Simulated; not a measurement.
# Bands of puckered GeSe 3 layers along high-symmetry lines in an electric field

Puckered GeSe 3 layers, a = 4.255 Å and b = 3.943 Å in the plane. Calculated with the PBE functional (a plane-wave cutoff of 420 eV and 10 × 12 × 1 k-points). The field stands at right angles to the layer. Each panel has its zero at its own valence-band top.

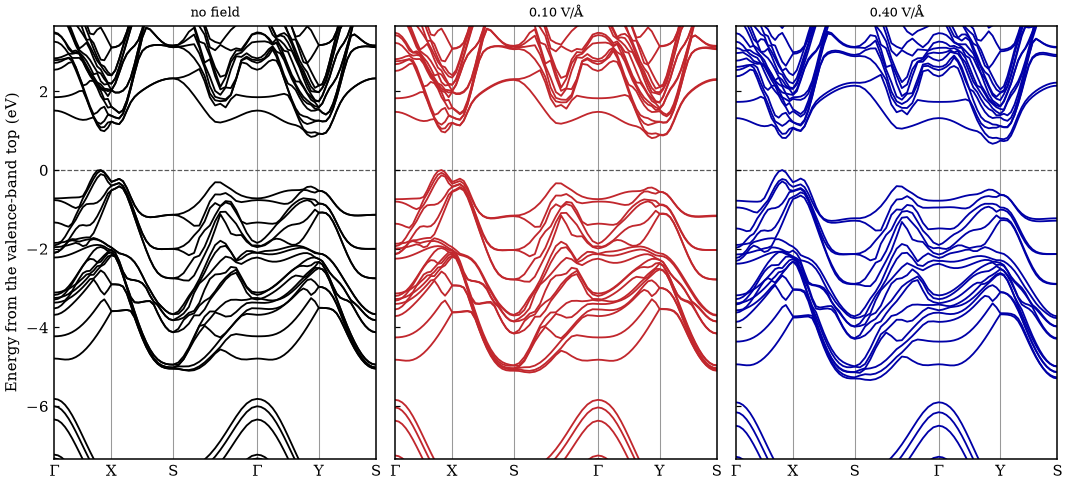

```
   field  gap on the path (eV)  smallest vertical gap (eV)                                     valence top                               conduction bottom
no field                  0.84                        1.01  between X and Γ (about 19 % of the way from X)  between Y and Γ (about 12 % of the way from Y)
0.10 V/Å                  0.81                        0.98  between X and Γ (about 19 % of the way from X)  between Y and Γ (about 12 % of the way from Y)
0.40 V/Å                  0.67                        0.82  between X and Γ (about 19 % of the way from X)  between Y and Γ (about 12 % of the way from Y)
```

The gap on this path is largest with no field, 0.84 eV, and smallest with 0.40 V/Å, 0.67 eV. PBE as a rule gives too small a gap, so the measured one is probably larger. Spin–orbit coupling isn't included.

What the underlying runs cost (PBE-D3(BJ), GeSe, 12 atoms, k-mesh 10×12×1, cutoff 420 eV), all on 4 threads of Arm Neoverse V1, shared host:

| run | runs | wall time |
| --- | --- | --- |
| SCF, bands and DOS | 1 | 3.5 min |
| SCF and bands | 2 | 3.6 to 3.8 min each |
